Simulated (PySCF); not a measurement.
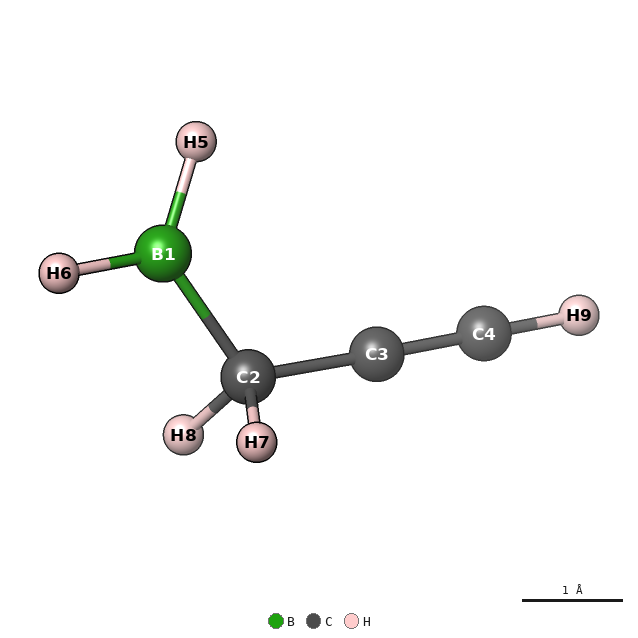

Orthographic view. Distant atoms are faded towards the background colour. Computed geometry: PBE0-D3(BJ)/def2-SVP optimisation. No frequency run is at hand to confirm it as a minimum.

Give the geometry as a Z-matrix, atoms in numerical order, with these reference atoms: 2 to 1; 3 to 2, 1; 4 to 3, 1, 2; 5 to 1, 2, 3; 6 to 1, 5, 2; 7 to 2, 3, 1; 8 to 2, 7, 3; 9 to 4, 8, 2.

```
B  
C    1   1.567
C    2   1.452   1   118.3
C    3   1.211   1   147.0   2  -179.6
H    1   1.207   2   122.4   3     5.1
H    1   1.210   5   119.7   2  -178.7
H    2   1.107   3   111.1   1  -125.9
H    2   1.111   7   102.8   3   118.3
H    4   1.074   8   161.5   2  -179.0
```

Cost: the PBE0-D3(BJ)/def2-SVP geometry optimisation behind this (9 atoms in its input) took 13 s (wall time) on one thread of Arm Neoverse V1, with a peak memory of 0.34 GiB. The host was shared, so the time is rough.
